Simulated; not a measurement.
# Geometry relaxation, with input and output: SiNH₆Cl (part 1 of 2)

SiNH₆Cl, computed with RKS PBE0/6-31G*.

The input holds or restrains some coordinates. It belongs to a series of runs on one base structure; here: pulled along the bonds that form and break, towards end B. Figures and captions count atoms from 1; the log counts them from 0 in places.

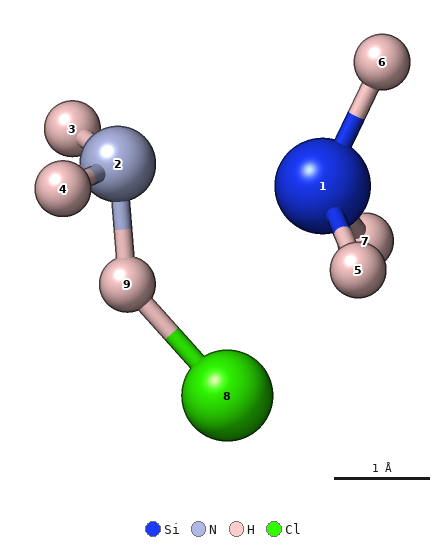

*The starting structure (ball-and-stick view, seen at a tilt; atoms are numbered from 1 in the order of the input).*

Bond lengths as drawn: Cl–H 1.58 Å, H–N 1.06 to 1.27 Å and H–Si 1.46 Å.

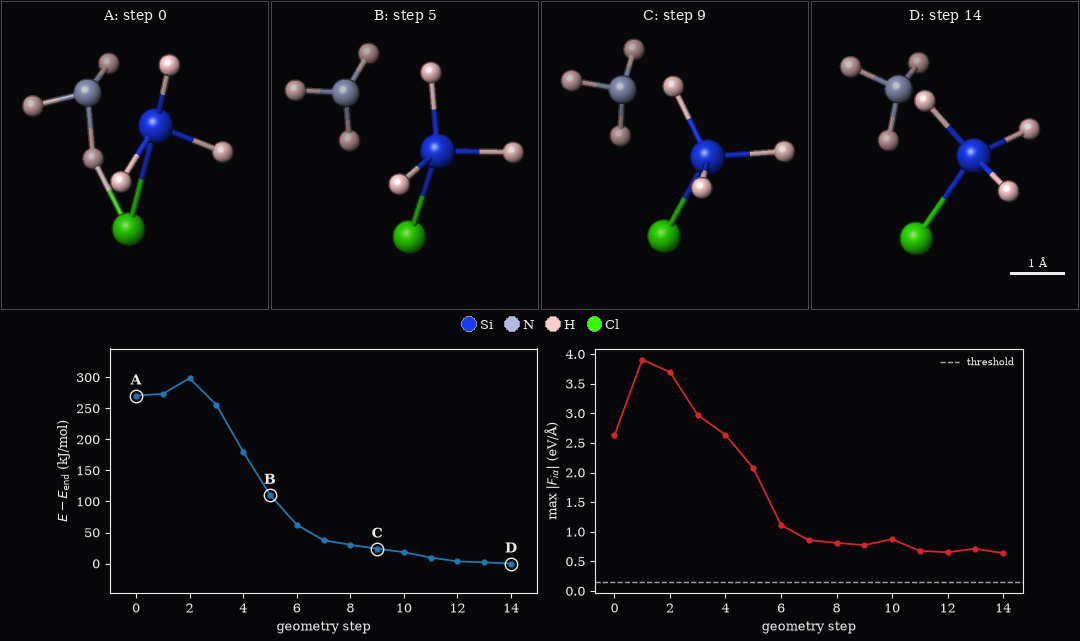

*Frames of the restrained relaxation (ball-and-stick view, seen at a tilt) above the curves, on which the letters mark them (the first geometry is step 0 here and step 1 in the log).*

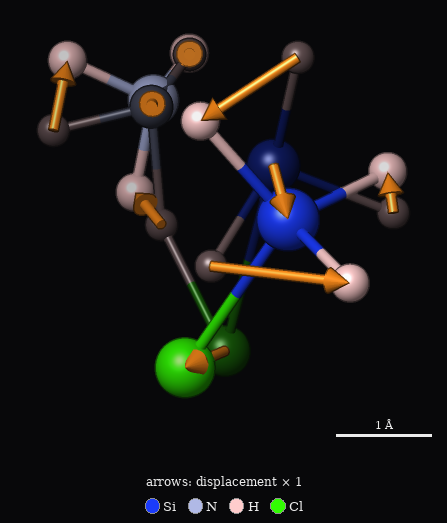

*Start (faint) and end (solid) with the displacements as orange arrows, at true length (ball-and-stick view, seen at a tilt). The two geometries are laid on each other by the best rigid fit.*

After 14 geometry steps the energy has fallen by 270.6 kJ/mol. The largest force component goes from 2.6 to 0.64 eV/Å. The atom that moves furthest after the best rigid fit is H5 (1.63 Å). Largest moves by element: H 1.63 Å, Cl 0.85 Å, Si 0.66 Å, N 0.43 Å. Among the contacts that change: Cl8–H9 1.576 → 2.576 Å, Si1–Cl8 2.430 → 2.115 Å, N2–H9 1.272 → 1.035 Å, N2–H3 1.060 → 1.016 Å. Bonds break: Cl8–H9 (1.58 → 2.58 Å). Among the angles that change: H6–Si1–Cl8 176.6° → 110.4°, H7–Si1–Cl8 72.8° → 110.1°, H5–Si1–Cl8 67.2° → 103.7°. (Atoms are counted from 1 in the order of the input.)

The input and output of the run follow.

## The input
```yaml
crystal:
  periodic: [false, false, false]
  atoms:
    - { symbol: Si, position_ang: [0.0, 0.0, 0.0] }
    - { symbol: "N", position_ang: [0.0, 0.0, 2.17] }
    - { symbol: H, position_ang: [-0.877, -0.2713, 2.7] }
    - { symbol: H, position_ang: [0.877, 0.2713, 2.7] }
    - { symbol: H, position_ang: [1.3768, 0.0, -0.4862] }
    - { symbol: H, position_ang: [-0.6877, 1.1914, -0.4862] }
    - { symbol: H, position_ang: [-0.6877, -1.1914, -0.4862] }
    - { symbol: Cl, position_ang: [1.2683, -1.9259, 0.7662] }
    - { symbol: H, position_ang: [0.6875, -1.044, 1.9357] }
basis:
  gaussian: { orbitals: "6-31G*" }
hamiltonian:
  xc: pbe0
relax:
  f_tol: 0.15
  max_steps: 25
  restrain:
    - { distance: [0, 7], at: 2.13, k: 30.0 }
    - { distance: [8, 1], at: 1.06, k: 30.0 }
    - { distance: [0, 1], at: 3.02, k: 30.0 }
    - { distance: [8, 7], at: 2.57, k: 30.0 }
```

Launched with:
```bash
dft run input.yaml --threads 1 --pin off --max-ram 2048MiB --backend cpu --events-out ev --progress --plain --runs-dir out
```

## Log
```
The last accepted step is kept in [file] (removed where the run ends without a failure and the disk answers)
Engine: dft, aarch64-unknown-linux-gnu
Functional definition: PBE0
  parameter a = 0.25
  parameter kappa = 0.804
  parameter beta = 0.06672455060314922
  exchange = (1 - a)*pbe_x(kappa = kappa, mu = beta*pi^2/3) + a*exact_x
  correlation = pbe_c(beta = beta)
723 factors; integrals over basis functions are off by at most 6.5e-4 eV
mean field evaluation 1: about -21972.6875 eV, gradient 3.9e1 eV
mean field evaluation 2: about -21969.2493 eV, gradient 5.5e1 eV
mean field evaluation 4: about -21975.7802 eV, gradient 1.5e0 eV
mean field evaluation 8: about -21975.8066 eV, gradient 5.2e-2 eV
mean field evaluation 16: about -21975.8066 eV, gradient 1.8e-5 eV
mean field -21975.80662324 eV, -807.5959976674 hartree, gradient 1.8e-5 eV, S^2 0.000000; 0 other end points of the search recorded, 0 dependent functions left out
the calculation of the forces begins
reference -21975.80664782 eV, -807.5959985707 hartree; 22, 22 occupied and 43, 43 virtual orbitals, 723 factors
relax step   1: F+E_penalty+E_count = -21975.80662324 eV  Δ(F+E_penalty+E_count) = +0.000e0 eV  max|allowed force component| = 2.628e0 eV/Å  E_restraint = 27.68983702 eV  max|allowed force component, restraints' pulls added| = 2.430e1 eV/Å  Δτ_max = 0.0000 Å  (25 SCF iters, accepted)
  distance Si 0 - Cl 7 = 2.4300 Å
  distance H 8 - N 1 = 1.2718 Å
  distance Si 0 - N 1 = 2.1700 Å
  distance H 8 - Cl 7 = 1.5757 Å
these checks for a lower state are left out or cut short: starts, cluster_reference, orbital_swaps, neighbouring_geometries, increment
723 factors; integrals over basis functions are off by at most 6.1e-4 eV
mean field -21975.77796297 eV, -807.5949444217 hartree, gradient 1.1e-5 eV, S^2 0.000000; 0 other end points of the search recorded, 0 dependent functions left out
[... from here on the field's lines of each further geometry are left out, up to the last ...]
relax step   2: F+E_penalty+E_count = -21975.77796297 eV  Δ(F+E_penalty+E_count) = +2.866e-2 eV  max|allowed force component| = 3.907e0 eV/Å  E_restraint = 12.11171835 eV  max|allowed force component, restraints' pulls added| = 1.605e1 eV/Å  Δτ_max = 0.1950 Å  (32 SCF iters, accepted)
relax step   3: F+E_penalty+E_count = -21975.51565289 eV  Δ(F+E_penalty+E_count) = +2.623e-1 eV  max|allowed force component| = 3.696e0 eV/Å  E_restraint = 3.57545308 eV  max|allowed force component, restraints' pulls added| = 7.804e0 eV/Å  Δτ_max = 0.1908 Å  (28 SCF iters, accepted)
relax step   4: F+E_penalty+E_count = -21975.96041996 eV  Δ(F+E_penalty+E_count) = -4.448e-1 eV  max|allowed force component| = 2.971e0 eV/Å  E_restraint = 0.22259162 eV  max|allowed force component, restraints' pulls added| = 2.673e0 eV/Å  Δτ_max = 0.1944 Å  (27 SCF iters, accepted)
relax step   5: F+E_penalty+E_count = -21976.74203619 eV  Δ(F+E_penalty+E_count) = -7.816e-1 eV  max|allowed force component| = 2.638e0 eV/Å  E_restraint = 0.11023208 eV  max|allowed force component, restraints' pulls added| = 2.281e0 eV/Å  Δτ_max = 0.2000 Å  (27 SCF iters, accepted)
relax step   6: F+E_penalty+E_count = -21977.46457085 eV  Δ(F+E_penalty+E_count) = -7.225e-1 eV  max|allowed force component| = 2.077e0 eV/Å  E_restraint = 0.01575668 eV  max|allowed force component, restraints' pulls added| = 1.524e0 eV/Å  Δτ_max = 0.1950 Å  (26 SCF iters, accepted)
relax step   7: F+E_penalty+E_count = -21977.96253105 eV  Δ(F+E_penalty+E_count) = -4.980e-1 eV  max|allowed force component| = 1.115e0 eV/Å  E_restraint = 0.01263135 eV  max|allowed force component, restraints' pulls added| = 4.909e-1 eV/Å  Δτ_max = 0.1952 Å  (27 SCF iters, accepted)
relax step   8: F+E_penalty+E_count = -21978.22181558 eV  Δ(F+E_penalty+E_count) = -2.593e-1 eV  max|allowed force component| = 8.586e-1 eV/Å  E_restraint = 0.01578352 eV  max|allowed force component, restraints' pulls added| = 3.819e-1 eV/Å  Δτ_max = 0.1949 Å  (27 SCF iters, accepted)
relax step   9: F+E_penalty+E_count = -21978.29798622 eV  Δ(F+E_penalty+E_count) = -7.617e-2 eV  max|allowed force component| = 8.119e-1 eV/Å  E_restraint = 0.01601198 eV  max|allowed force component, restraints' pulls added| = 2.588e-1 eV/Å  Δτ_max = 0.1999 Å  (26 SCF iters, accepted)
relax step  10: F+E_penalty+E_count = -21978.36421780 eV  Δ(F+E_penalty+E_count) = -6.623e-2 eV  max|allowed force component| = 7.735e-1 eV/Å  E_restraint = 0.01715547 eV  max|allowed force component, restraints' pulls added| = 1.975e-1 eV/Å  Δτ_max = 0.1997 Å  (25 SCF iters, accepted)
relax step  11: F+E_penalty+E_count = -21978.42155036 eV  Δ(F+E_penalty+E_count) = -5.733e-2 eV  max|allowed force component| = 8.743e-1 eV/Å  E_restraint = 0.02169496 eV  max|allowed force component, restraints' pulls added| = 5.568e-1 eV/Å  Δτ_max = 0.1972 Å  (27 SCF iters, accepted)
relax step  12: F+E_penalty+E_count = -21978.51196224 eV  Δ(F+E_penalty+E_count) = -9.041e-2 eV  max|allowed force component| = 6.786e-1 eV/Å  E_restraint = 0.01322787 eV  max|allowed force component, restraints' pulls added| = 2.921e-1 eV/Å  Δτ_max = 0.1999 Å  (25 SCF iters, accepted)
relax step  13: F+E_penalty+E_count = -21978.57553822 eV  Δ(F+E_penalty+E_count) = -6.358e-2 eV  max|allowed force component| = 6.536e-1 eV/Å  E_restraint = 0.01264095 eV  max|allowed force component, restraints' pulls added| = 1.339e-1 eV/Å  Δτ_max = 0.1988 Å  (25 SCF iters, accepted)
relax step  14: F+E_penalty+E_count = -21978.59113814 eV  Δ(F+E_penalty+E_count) = -1.560e-2 eV  max|allowed force component| = 7.130e-1 eV/Å  E_restraint = 0.01174001 eV  max|allowed force component, restraints' pulls added| = 5.641e-1 eV/Å  Δτ_max = 0.1906 Å  (25 SCF iters, accepted)
the calculation of the forces begins
reference -21978.61167753 eV, -807.6990815112 hartree; 22, 22 occupied and 43, 43 virtual orbitals, 723 factors
relax step  15: F+E_penalty+E_count = -21978.61165296 eV  Δ(F+E_penalty+E_count) = -2.051e-2 eV  max|allowed force component| = 6.395e-1 eV/Å  E_restraint = 0.01308804 eV  max|allowed force component, restraints' pulls added| = 3.830e-2 eV/Å  Δτ_max = 0.1100 Å  (24 SCF iters, accepted)
  distance Si 0 - Cl 7 = 2.1151 Å
  distance H 8 - N 1 = 1.0353 Å
  distance Si 0 - N 1 = 3.0175 Å
  distance H 8 - Cl 7 = 2.5760 Å
723 factors; integrals over basis functions are off by at most 7.6e-4 eV
mean field evaluation 128: about -21978.6117 eV, gradient 2.4e-4 eV
mean field -21978.61165296 eV, -807.6990806081 hartree, gradient 2.3e-5 eV, S^2 0.000000; 1 other end points of the search recorded, 0 dependent functions left out
the calculation of the forces begins
reference -21978.61167753 eV, -807.6990815112 hartree; 22, 22 occupied and 43, 43 virtual orbitals, 723 factors
Total energy: -21978.61167753 eV, -807.6990815112 hartree
Atom 0 at     0.438258    -0.266793    -0.463037 Å, force     0.277850    -0.278348     0.298214 eV/Å
Atom 1 at    -0.247290    -0.202233     2.474819 Å, force     0.477402    -0.619985    -0.030772 eV/Å
Atom 2 at    -1.117675    -0.428982     2.947776 Å, force    -0.022066    -0.010163    -0.005022 eV/Å
Atom 3 at     0.197379     0.532718     3.018046 Å, force     0.006564     0.012821     0.007333 eV/Å
Atom 4 at     0.837980    -0.317683    -1.896769 Å, force    -0.000991    -0.008901    -0.006627 eV/Å
Atom 5 at     0.633840     1.112771     0.032529 Å, force     0.003303    -0.006071    -0.003813 eV/Å
Atom 6 at    -0.943610    -0.777811    -0.335091 Å, force     0.001197     0.005893     0.004592 eV/Å
Atom 7 at     1.791539    -1.589828     0.481345 Å, force    -0.225219     0.265210    -0.321737 eV/Å
Atom 8 at     0.366780    -1.032059     2.553682 Å, force    -0.518039     0.639543     0.057832 eV/Å
Dipole moment:    -0.309890     0.208828     0.367475 e Å
```

## Trajectory as extended XYZ (Å, eV, eV/Å), 15 frames, from step=1 to step=15
```
9
Properties=species:S:1:pos:R:3:forces:R:3 step=1 energy=-21975.80662
Si    0.0000    0.0000    0.0000    0.6086  -0.4369   1.2630
N     0.0000    0.0000    2.1700    1.4065  -1.7989  -1.1597
H    -0.8770   -0.2713    2.7000    1.7079   0.8787  -0.4885
H     0.8770    0.2713    2.7000   -2.0811   0.9292  -0.2678
H     1.3768    0.0000   -0.4862    0.1078   1.2697  -0.4624
H    -0.6877    1.1914   -0.4862   -0.5415   0.7927   0.4434
H    -0.6877   -1.1914   -0.4862   -0.9827   0.2364  -0.1813
Cl    1.2683   -1.9259    0.7662    1.6566  -2.6279   0.6821
H     0.6875   -1.0440    1.9357   -1.8822   0.7570   0.1711
```

Cost: the PBE0/6-31G* relaxation behind this (9 atoms in its input) took 43 s (wall time) on one thread of Arm Neoverse V1, with a peak memory of 0.13 GiB. The host was shared with other jobs. The program was a development build.
